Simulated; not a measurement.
```
Ga As N
1.0
     5.60162    0.00000    0.02346
     0.00000   -2.98668    0.00000
    -0.05058    0.00000   -7.29942
Ga As N
1 3 4
Direct
  0.53394 0.00000 0.38573
  0.44551 0.50000 0.79752
  0.00782 0.50000 0.20693
  0.99238 0.00000 0.59546
  0.16898 0.00000 0.34305
  0.12319 0.50000 0.71368
  0.70415 0.50000 0.30148
  0.52003 0.00000 0.65614
```

Space group Pm; a cell that goes back to a database of computed crystals (as listed there, or changed since), not necessarily the ambient phase; started from the MgZn3S4-6 prototype, which need not be the ambient phase.

Level of theory: DFT, r2SCAN+rVV10, plane waves, PAW.

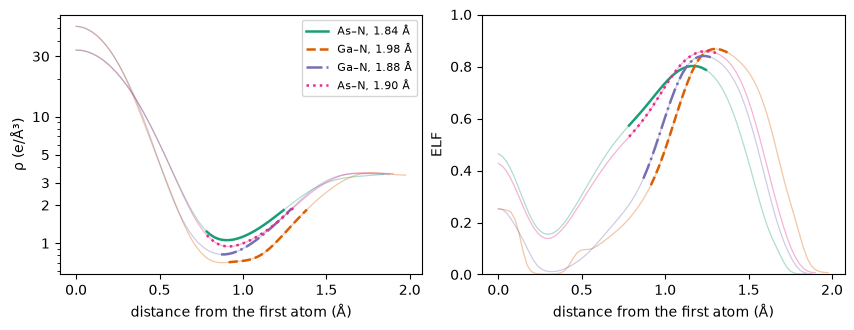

GaAs$_{3}$N$_{4}$. Valence electron density and electron localisation function along straight lines between neighbouring atoms. Thin, pale parts lie inside the atomic spheres.

Core electrons are frozen (PAW), and the valence fields are smoothed inside the atomic spheres.

Question: What can be read from the curves?

Answer: As–N (1.84 Å): ρ at the midpoint is about 1.1 e/Å³; the ELF peaks at about 0.80 between the atoms, as expected for a polar covalent bond.
Ga–N (1.98 Å): ρ at the midpoint is about 0.72 e/Å³; the ELF peaks at about 0.85 in the valence shell of N, 0.7 Å from its nucleus, and is about 0.45 at the midpoint.
Ga–N (1.88 Å): ρ is about 0.84 e/Å³ halfway; the ELF peaks at about 0.85 in the valence shell of N, 0.7 Å from its nucleus, and is about 0.50 at the midpoint.
As–N (1.90 Å): ρ is about 0.95 e/Å³ halfway; the ELF peaks at about 0.85 between the atoms; a polar covalent bond.

Timing: the r2SCAN+rVV10 single point behind this (8 atoms in its input) needed 53 s of wall time on 4 threads of Arm Neoverse V1, with a peak memory of 0.95 GiB. The command was `dft run input.yaml --threads 4 --pin off --max-ram 4608MiB --backend cpu --events-out ev --progress --plain --runs-dir out`. The host was shared, and the program was a development build.
